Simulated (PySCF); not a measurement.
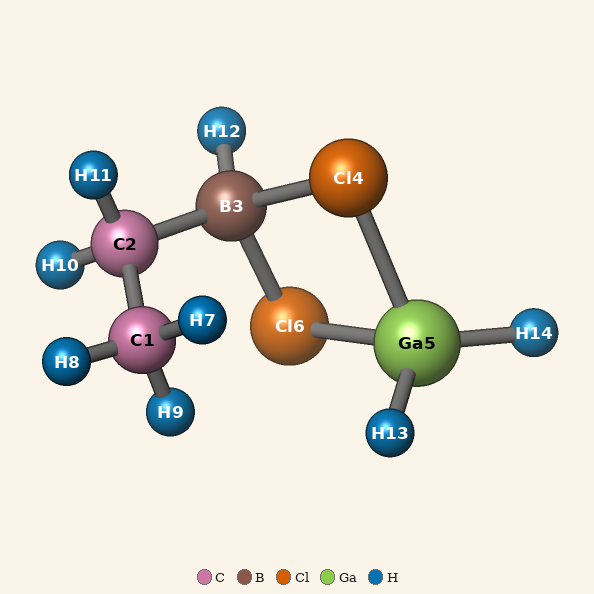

The geometry was computed by an optimisation with GFN2-xTB. No frequency run is at hand to confirm it as a minimum. Properties computed with B3LYP/pcJ-1 (pcSseg-1 on Ga) indirect spin-spin coupling, non-relativistic, gas phase (PySCF 2.14.0). Isotopes: 11B, 13C, 1H.

Give the spin–spin coupling constants of these pairs, with the number of bonds between them: C2/B3, B3/H12, C1/B3, B3/H11, B3/H10, B3/H8, B3/H14, B3/H13, B3/H7, B3/H9.

```tsv
pair	bonds apart	J (Hz)
C2, B3	1	58.6
B3, H12	1	160.4
C1, B3	2	−3.3
B3, H11	2	−0.5
B3, H10	2	−0.9
B3, H8	3	10.5
B3, H14	3	−0.6
B3, H13	3	−0.6
B3, H7	3	3.1
B3, H9	3	3.3
```

The geometry is semi-empirical. Around B, Ga such bond lengths and angles can be off by a tenth of an ångström or more and by several degrees, and values that hang on the shape move with them.

Time and hardware: the PySCF run behind this (14 atoms in its input) needed 2.3 min of wall time on one thread of Arm Neoverse N1, with a peak memory of 1.1 GiB. The host was shared with other jobs.
